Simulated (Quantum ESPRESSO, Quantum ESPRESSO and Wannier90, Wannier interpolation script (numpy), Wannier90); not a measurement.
**Turning the moments of 2H MoI2 monolayer**

The moments of 2H MoI2 monolayer are set along different axes. Does the Hall vector follow them, and does its size change?

Main program and level: Quantum ESPRESSO and Wannier90; PBE with U = 1 eV on Mo, plane waves, spinors with spin–orbit coupling; Wannier interpolation.

### 1. The starting structure

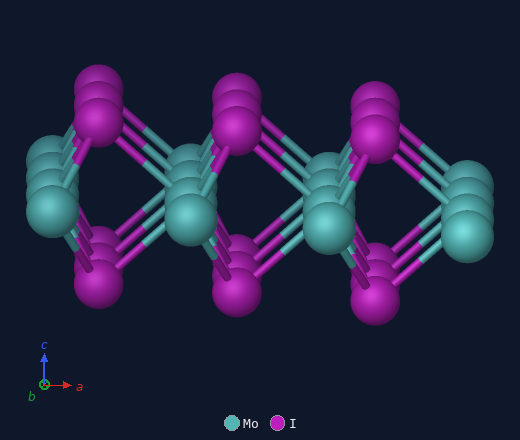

Start, viewed nearly edge on; molybdenum teal, iodine pink. 3×3×1 cells are drawn. Bonds to atoms that aren't drawn are left out. Some periodic images of atoms are drawn too.

The cell holds 3 atoms: 1 Mo and 2 I. Its edges and angles: a = 3.733 Å, b = 3.733 Å, c = 16.790 Å, α = 90.0°, β = 90.0°, γ = 120.0°. own sheet built from covalent radii, 13 A of vacuum; start for a relaxation. Vacuum lies along c.

 

### 2. Coarse relaxation

The built sheet is only a guess, so atoms and in-plane cell are relaxed first, cheaply: no spin–orbit coupling and a coarse mesh. The height of the cell is held.

relax.in reads:

```
&control
  calculation = 'vc-relax', prefix = 'w', outdir = './tmp', pseudo_dir = './pseudo', forc_conv_thr = 2e-03, etot_conv_thr = 1e-5, nstep = 45
/
&system
  ibrav = 0, nat = 3, ntyp = 2
  ecutwfc = 72
  occupations = 'smearing', smearing = 'fd', degauss = 0.003675
  nspin = 2
  starting_magnetization(1) = 0.214
/
&electrons
  conv_thr = 1e-09, mixing_beta = 0.4, electron_maxstep = 100
/
&ions
/
&cell
  cell_dofree = '2Dxy', press_conv_thr = 2.0
/
CELL_PARAMETERS angstrom
 3.7328200000 0.0000000000 0.0000000000
 -1.8664100000 3.2327170000 0.0000000000
 0.0000000000 0.0000000000 16.7900000000
ATOMIC_SPECIES
 Mo 1.0 Mo.upf
 I 1.0 I.upf
ATOMIC_POSITIONS crystal
 Mo 0.0000000000 0.0000000000 0.5000000000
 I 0.3333333300 0.6666666700 0.6130103000
 I 0.3333333300 0.6666666700 0.3869897000
K_POINTS automatic
 5 5 1 0 0 0
HUBBARD ortho-atomic
 U Mo-4d 1.0
```

Command:

```sh
> OMP_NUM_THREADS=1 mpirun -n 4 pw.x -nk 4 -in relax.in > relax.out
```

The program printed:

```text
[excerpt: banner, timings and solver notes left out]
Program PWSCF v.7.5 starts
     bravais-lattice index     =            0
     lattice parameter (alat)  =       7.0540  a.u.
     unit-cell volume          =    1367.2629 (a.u.)^3
     number of atoms/cell      =            3
     number of atomic types    =            2
     number of electrons       =        28.00
     number of Kohn-Sham states=           18
[...]
Called by h_psi:
                                        0.00s GPU  (    1645 calls)
     General routines
     Parallel routines
     Hubbard U routines
=------------------------------------------------------------------------------=
   JOB DONE.
=------------------------------------------------------------------------------=
=------------------------------------------------------------------------------=
   JOB DONE.
=------------------------------------------------------------------------------=
[key lines of the parts left out:]
!    total energy              =    -192.15382531 Ry
total magnetization       =     2.00 Bohr mag/cell
the Fermi energy is     1.5828 ev
convergence has been achieved in  16 iterations
```

Run time: 4.2 min. Hardware: 4 MPI ranks of Arm Neoverse V1, shared host; 17 min of CPU time.

Over 11 geometries the lattice constant goes from 3.733 to 3.848 Å and the thickness between the outer atoms from 3.79 to 3.59 Å; the total force ends at 0.0016 eV/Å.

### 3. Relaxation

A finer mesh and a tighter force limit carry the relaxation on; a new start also renews the basis for the changed cell.

relax.in reads:

```
&control
  calculation = 'vc-relax', prefix = 'w', outdir = './tmp', pseudo_dir = './pseudo', forc_conv_thr = 4e-04, etot_conv_thr = 1e-5, nstep = 45
/
&system
  ibrav = 0, nat = 3, ntyp = 2
  ecutwfc = 72
  occupations = 'smearing', smearing = 'fd', degauss = 0.003675
  nspin = 2
  starting_magnetization(1) = 0.214
/
&electrons
  conv_thr = 1e-09, mixing_beta = 0.4, electron_maxstep = 100
/
&ions
/
&cell
  cell_dofree = '2Dxy', press_conv_thr = 0.5
/
CELL_PARAMETERS angstrom
 3.8477883194 0.0000000000 0.0000000000
 -1.9238941597 3.3322824330 0.0000000000
 0.0000000000 0.0000000000 16.7900000000
ATOMIC_SPECIES
 Mo 1.0 Mo.upf
 I 1.0 I.upf
ATOMIC_POSITIONS crystal
 Mo -0.0000000000 -0.0000000000 0.5000000000
 I 0.3333333333 0.6666666667 0.6068864440
 I 0.3333333333 0.6666666667 0.3931135560
K_POINTS automatic
 7 7 1 0 0 0
HUBBARD ortho-atomic
 U Mo-4d 1.0
```

The program printed:

```text
[excerpt: banner, timings and solver notes left out]
[banner, memory and clock lines left out]
     bravais-lattice index     =            0
     lattice parameter (alat)  =       7.2713  a.u.
     unit-cell volume          =    1452.7814 (a.u.)^3
     number of atoms/cell      =            3
     number of atomic types    =            2
     number of electrons       =        28.00
[...]
total   stress  (Ry/bohr**3)                   (kbar)     P=        0.16
   0.00000247   0.00000000   0.00000000            0.36        0.00        0.00
  -0.00000000   0.00000247   0.00000000           -0.00        0.36        0.00
   0.00000000   0.00000000  -0.00000164            0.00        0.00       -0.24
     XML data file, charge density, pseudopotentials, collected wavefunctions
                                        0.00s GPU  (     508 calls)
     Hubbard U routines
     Hubbard U routines
[key lines of the parts left out:]
!    total energy              =    -192.15399336 Ry
total magnetization       =     2.02 Bohr mag/cell
the Fermi energy is     1.5538 ev
convergence has been achieved in  14 iterations
```

It took 68 s on 4 MPI ranks; 4.6 min of CPU time.

Over 1 geometries the lattice constant goes from 3.848 to 3.848 Å and the thickness between the outer atoms from 3.59 to 3.59 Å; the total force ends at 0.01 eV/Å.

### 4. The state with spin–orbit coupling, Quantum ESPRESSO

Anomalous and spin Hall currents need spin–orbit coupling here, so the states are spinors from the start. The run fixes the density and the energy scale for the windows of the Wannier step. With the coupling on, the direction of the moments lowers the symmetry and decides which components may be finite.

Starting order: parallel moments, majority spin along (0.00, 0.00, 1.00).

scf.in reads:

```
&control
  calculation = 'scf', prefix = 'w', outdir = './tmp', pseudo_dir = './pseudo'
/
&system
  ibrav = 0, nat = 3, ntyp = 2
  ecutwfc = 68
  occupations = 'smearing', smearing = 'mv', degauss = 0.009996
  nbnd = 39
  noncolin = .true., lspinorb = .true.
  starting_magnetization(1) = 0.214, angle1(1) = 0.0000, angle2(1) = 0.0000
/
&electrons
  conv_thr = 1e-09, mixing_beta = 0.4, mixing_mode = 'plain', electron_maxstep = 100
/
CELL_PARAMETERS angstrom
 3.84778832 0.00000000 0.00000000
 -1.92389416 3.33228243 0.00000000
 0.00000000 0.00000000 16.79000000
ATOMIC_SPECIES
 Mo 1.0 Mo.upf
 I 1.0 I.upf
ATOMIC_POSITIONS crystal
 Mo 0.00000000 0.00000000 0.50000000
 I 0.33333333 0.66666667 0.60688644
 I 0.33333333 0.66666667 0.39311356
K_POINTS automatic
 4 4 1 0 0 0
HUBBARD ortho-atomic
 U Mo-4d 1.0
```

Command:

```sh
> OMP_NUM_THREADS=1 mpirun -n 4 pw.x -nk 4 -in scf.in > scf.out
```

The program printed:

```text
[excerpt: banner, timings and solver notes left out]
[banner, memory and clock lines left out]
     bravais-lattice index     =            0
     lattice parameter (alat)  =       7.2713  a.u.
     unit-cell volume          =    1452.7814 (a.u.)^3
     number of atoms/cell      =            3
     number of atomic types    =            2
     number of electrons       =        28.00
[...]
Note: The following floating-point exceptions are signalling: IEEE_UNDERFLOW_FLAG
Note: The following floating-point exceptions are signalling: IEEE_UNDERFLOW_FLAG
Note: The following floating-point exceptions are signalling: IEEE_UNDERFLOW_FLAG
Note: The following floating-point exceptions are signalling: IEEE_UNDERFLOW_FLAG
Note: The following floating-point exceptions are signalling: IEEE_UNDERFLOW_FLAG
Note: The following floating-point exceptions are signalling: IEEE_UNDERFLOW_FLAG
[key lines of the parts left out:]
total magnetization       =    -0.00    -0.00     2.00 Bohr mag/cell
!    total energy              =    -192.17858719 Ry
the Fermi energy is     1.6440 ev
convergence has been achieved in  16 iterations
```

Elapsed: 87 s, on 4 MPI ranks.

Read from the output:

```yaml
fermi_energy: 1.644 eV
magnetization: 0, 0, 2 μB
absolute_magnetization: 2.07 μB
```

The run ends ferromagnetic, in the typed pattern.

### 5. Non-self-consistent run

This interface needs every point of a uniform mesh, without symmetry, and many empty states for the outer window.

nscf.in reads:

```
&control
  calculation = 'nscf', prefix = 'w', outdir = './tmp', pseudo_dir = './pseudo', verbosity = 'low'
/
&system
  ibrav = 0, nat = 3, ntyp = 2
  ecutwfc = 68
  occupations = 'smearing', smearing = 'mv', degauss = 0.009996
  nbnd = 102
  noncolin = .true., lspinorb = .true.
  starting_magnetization(1) = 0.214, angle1(1) = 0.0000, angle2(1) = 0.0000
  nosym = .true., noinv = .true.
/
&electrons
  conv_thr = 1e-09, mixing_beta = 0.4, mixing_mode = 'plain', electron_maxstep = 100, diago_full_acc = .true.
/
CELL_PARAMETERS angstrom
 3.84778832 0.00000000 0.00000000
 -1.92389416 3.33228243 0.00000000
 0.00000000 0.00000000 16.79000000
ATOMIC_SPECIES
 Mo 1.0 Mo.upf
 I 1.0 I.upf
ATOMIC_POSITIONS crystal
 Mo 0.00000000 0.00000000 0.50000000
 I 0.33333333 0.66666667 0.60688644
 I 0.33333333 0.66666667 0.39311356
K_POINTS crystal
16
 0.0000000000 0.0000000000 0.0000000000 0.06250000
 0.0000000000 0.2500000000 0.0000000000 0.06250000
 0.0000000000 0.5000000000 0.0000000000 0.06250000
 ... (the rest of the uniform mesh)
HUBBARD ortho-atomic
 U Mo-4d 1.0
```

Command:

```sh
> OMP_NUM_THREADS=1 mpirun -n 4 pw.x -nk 4 -in nscf.in > nscf.out
```

The program printed:

```text
[excerpt: banner, timings and solver notes left out]
[banner, memory and clock lines left out]
     bravais-lattice index     =            0
     lattice parameter (alat)  =       7.2713  a.u.
     unit-cell volume          =    1452.7814 (a.u.)^3
     number of atoms/cell      =            3
     number of atomic types    =            2
     number of electrons       =        28.00
     number of Kohn-Sham states=          102
     kinetic-energy cutoff     =      68.0000  Ry
     charge density cutoff     =     272.0000  Ry
[...]
Hubbard U routines
Note: The following floating-point exceptions are signalling: IEEE_UNDERFLOW_FLAG
Note: The following floating-point exceptions are signalling: IEEE_UNDERFLOW_FLAG
Note: The following floating-point exceptions are signalling: IEEE_UNDERFLOW_FLAG
Note: The following floating-point exceptions are signalling: IEEE_UNDERFLOW_FLAG
Note: The following floating-point exceptions are signalling: IEEE_UNDERFLOW_FLAG
Note: The following floating-point exceptions are signalling: IEEE_UNDERFLOW_FLAG
Note: The following floating-point exceptions are signalling: IEEE_UNDERFLOW_FLAG
[key lines of the parts left out:]
the Fermi energy is     1.6442 ev
```

Run time: 5.5 min. Hardware: 4 MPI ranks; 22 min of CPU time.

### 6. The interface to Wannier90

Overlaps between neighbouring points give spreads and the position operator; the spin matrices serve the spin current.

pw2wan.in reads:

```
&inputpp
  outdir = './tmp', prefix = 'w', seedname = 'w'
  write_mmn = .true., write_amn = .true., write_spn = .true., spn_formatted = .true.
/
```

Command:

```sh
> OMP_NUM_THREADS=1 mpirun -n 4 pw2wannier90.x -in pw2wan.in > pw2wannier90.out
```

The program printed:

```text
[excerpt: banner, timings and solver notes left out]
[banner, memory and clock lines left out]
     Reading nscf_save data
     ./tmp/w.save/
     IMPORTANT: XC functional enforced from input :
     Exchange-correlation= PBE
                           (   1   4   3   4   0   0   0)
     Any further DFT definition will be discarded
     Please, verify this is what you really want
     Reading collected, re-writing distributed wavefunctions
      Spin CASE ( non-collinear )
  Wannier mode is: standalone
  -----------------
  *** Reading nnkp
  -----------------
[...]
0.000000    0.000000    2.181773  2  1  1    1.000000
[... cut ...]
  *** Compute  A projections
  Number of local k points =       16
  AMN calculated
  ---------------
  *** Compute  M
  ---------------
  Number of local k points =       16
  MMN calculated
  ------------------
  *** Compute  Spin
  ------------------
  Number of local k points =       16
  SPIN calculated
  *** Orbital terms are not computed
  *** SHC terms are not computed
  ----------------
  *** Write bands
  ----------------
  *** Plot info is not printed
  *** Parity info is not printed
  ------------
  *** Stop pp
  ------------
     Internal routines:
     Internal routines:
```

The job ended after 41 s (4 MPI ranks).

### 7. Wannier90

The subspace is chosen for smoothness across the zone with the frozen states kept; with no localisation steps the functions are the projections of the trial orbitals on that subspace.

w.win reads:

```
num_wann = 28
num_bands = 94
exclude_bands = 1-8
dis_win_max = 17.87
dis_froz_max = 3.9
dis_num_iter = 100
dis_conv_tol = 1e-7
dis_mix_ratio = 0.8
num_iter = 0
conv_tol = 1e-6
conv_window = 4
num_print_cycles = 50
guiding_centres = true
spinors = true
spn_formatted = true
write_u_matrices = true
begin projections
f=0.000000,0.000000,0.500000:s;d
f=0.333333,0.666667,0.606886:s;p
f=0.333333,0.666667,0.393114:s;p
end projections
begin unit_cell_cart
ang
 3.84778832 0.00000000 0.00000000
 -1.92389416 3.33228243 0.00000000
 0.00000000 0.00000000 16.79000000
end unit_cell_cart
begin atoms_frac
Mo 0.00000000 0.00000000 0.50000000
I 0.33333333 0.66666667 0.60688644
I 0.33333333 0.66666667 0.39311356
end atoms_frac
mp_grid = 4 4 1
begin kpoints
 0.0000000000 0.0000000000 0.0000000000
 0.0000000000 0.2500000000 0.0000000000
 0.0000000000 0.5000000000 0.0000000000
 ... (the rest of the uniform mesh)
end kpoints
```

Command:

```sh
> OMP_NUM_THREADS=1 mpirun -n 4 wannier90.x w > wannier90.out
```

The program printed:

```text
[excerpt: banners, tables of k-points and intermediate centres left out]
                                    SYSTEM
                                    ------
                              Lattice Vectors (Ang)
                    a_1     3.847788   0.000000   0.000000
                    a_2    -1.923894   3.332282   0.000000
                    a_3     0.000000   0.000000  16.790000
                   Unit Cell Volume:     215.27999  (Ang^3)
                        Reciprocal-Space Vectors (Ang^-1)
                    b_1     1.632934   0.942775  -0.000000
[...]
 All done: wannier90 exiting
```

This step gave:

| Item | Value |
| --- | --- |
| gauge-invariant spread | 40.59 Å² |
| diagonal spread | 0.07913 Å² |
| off-diagonal spread | 12.49 Å² |
| total spread | 53.16 Å² |

Interpolated by postw90 (geninterp) along a path through the zone, the model misses the run's bands near the Fermi energy by 28 meV r.m.s. (89 meV at most).

### 8. Berry-phase sums

Now the model is summed over the zone. Several meshes show the convergence; the finer ones use the symmetry of the state to skip equivalent points.

A script takes Wannier90's subspace and gauge as they are, with no iterations of its own, and reads the exact spin matrices. Pairs of states closer than 0.02 eV are damped in the spin and orbital sums (the key broadening serves the optics alone). Meshes are rounded to multiples of the Wannier mesh, and the results are averaged over the point group, which imposes its zeros and equalities. The cell holds 16.8 Å along the normal, vacuum included. Logs give S/cm of that cell; tables and results give the sheet's conductance, and components with a current or field along the normal have no meaning. The axis is that of the majority spin, which the programs print as a positive magnetization.

berry.in reads:

```
seed = w
model = wannier90
reduce_mesh = true
fermi_energy = 1.65865
temperature = 300
threads = 4
moments = 0.000 -0.000 1.648  -0.000 0.000 0.010  0.000 -0.000 0.010
meshes = 48 48 1  104 104 1  156 156 1
outer_window = -13.52 17.87
frozen_window = -13.52 3.9
broadening = 0.2
plane = -0.5 -0.5 -0.0  1 0 0  0 1 0
plane_points = 61
filled_bands = 20
```

Command:

```sh
> python berry.py berry.in
```

The program printed:

```text
Wannier interpolation of Berry-phase quantities

 bands 94, functions 28, k-points 16 (4 4 1), neighbours 8
 states in the outer window: 82 to 93; frozen: 26 to 27
 subspace: Omega_I = 40.5938 A^2 [...]; least singular value of the projections 2.51e-01; [...]; share on the trial orbitals 0.9475
 total spread 53.1588 A^2
   n      centre (A)                     spread (A^2)
   1   -0.0011    0.0007    8.3950     3.1037
   2   -0.0038    0.0022    8.3950     2.7990
   3    0.0000    0.0000    8.3950     1.4710
   4    0.0000    0.0000    8.3950     1.7437
   5    0.0000   -0.0022    8.3950     1.5390
   6    0.0000   -0.0081    8.3950     1.7674
[...]
sums are averaged over 12 operations of the point group (6 with time reversal)
 model ready after 1 s

 anomalous Hall conductivity at the Fermi level (S/cm)
   mesh            T = 0: yz          zx          xy    |  T: yz          zx          xy       seconds   points summed
   48   48    1          0.0         0.0      -133.6  |         0.0         0.0      -129.8       1.0      2304
  104  104    1          0.0         0.0      -133.0  |         0.0         0.0      -129.6       0.9      2016
  156  156    1          0.0         0.0      -132.8  |         0.0         0.0      -129.6       1.8      4384
 mesh 48 48 1: spin Hall z:xy x:yz y:zx      11.2      -9.0      -4.4; orbital     135.8    -164.0     169.4; Nernst   0.000   0.000   0.585
 mesh 104 104 1: spin Hall z:xy x:yz y:zx      11.0      -9.0      -4.4; orbital     135.6    -164.1     169.1; Nernst   0.000   0.000   0.583
 mesh 156 156 1: spin Hall z:xy x:yz y:zx      11.1      -9.0      -4.4; orbital     135.7    -164.0     169.3; Nernst   0.000   0.000   0.585
 largest part removed by the averaging on the shifted mesh 48 48 1 (noise of model and mesh): ahc 0, shc 0, ohc 0

 at the Fermi level, T = 300 K: states below 20.061, density of states 1.516 /eV a cell
 anomalous Nernst conductivity yz zx xy (A/(m K)):     0.000     0.000     0.585
 plasma energies xx yy zz (eV):    0.977    0.977    0.000
 spin moment of the model (muB):    0.000    0.000    2.105
 orbital moment about the atoms (muB):   0.0000   0.0000   0.0170
 spin Hall conductivity ((hbar/e) S/cm); rows current, columns field
   x         0.0        0.0        0.0
             0.0        0.0       -9.0
             0.0        4.4        0.0
   y         0.0        0.0        9.0
             0.0        0.0        0.0
            -4.4        0.0        0.0
   z         0.0       11.1        0.0
           -11.1        0.0        0.0
             0.0        0.0        0.0
 orbital (atom-centred) Hall conductivity ((hbar/e) S/cm); rows current, columns field
   x         0.0        0.0        0.0
             0.0        0.0     -164.0
             0.0     -169.3        0.0
   y         0.0        0.0      164.0
             0.0        0.0        0.0
           169.3        0.0        0.0
   z         0.0      135.7        0.0
          -135.7        0.0        0.0
             0.0        0.0        0.0
[...]
curvature map on 61 x 61 points: largest |Omega| x y z (A^2)        0.0        0.0       24.4

 hybrid Wannier centres of the lowest 20 bands of the model
   normal  place   least direct gap (eV)   Chern number
   b3      0.0          0.000      not separated

 done after 7 s
```

Wall time 7 s (4 threads); peak memory 0.14 GiB.

The coarse mesh showed a gap, so the Fermi energy was left as typed; on the dense mesh the bands cross it and the electron count is off, so these sums are not taken as properties.

This step gave:

```yaml
least_singular_value_of_the_projections: 0.2514
miss_along_the_path_near_the_fermi_energy_r_m_s: 0.0275 eV
miss_along_the_path_near_the_fermi_energy_largest: 0.0894 eV
```

(Continued in part 2 of 2.)

[Logs and program files are shortened in this print: banners, set-up blocks, solver, clock and traceback lines can be left out without a mark of their own.]

[Logs are printed without paths, hosts, clocks, repeated set-up lines and the standing remarks that a program may print on its own settings, such as how far it seeks lower states.]

[Hosts, paths, dates, database ids (printed as entryN), source tags and the programs' standing remarks are cut or masked in the printed files.]

[Where a cell is said to come from a database of computed structures, the database is the Materials Project.]

[Lattice constants of own cells that a recipe calls measured were typed without a cited source.]
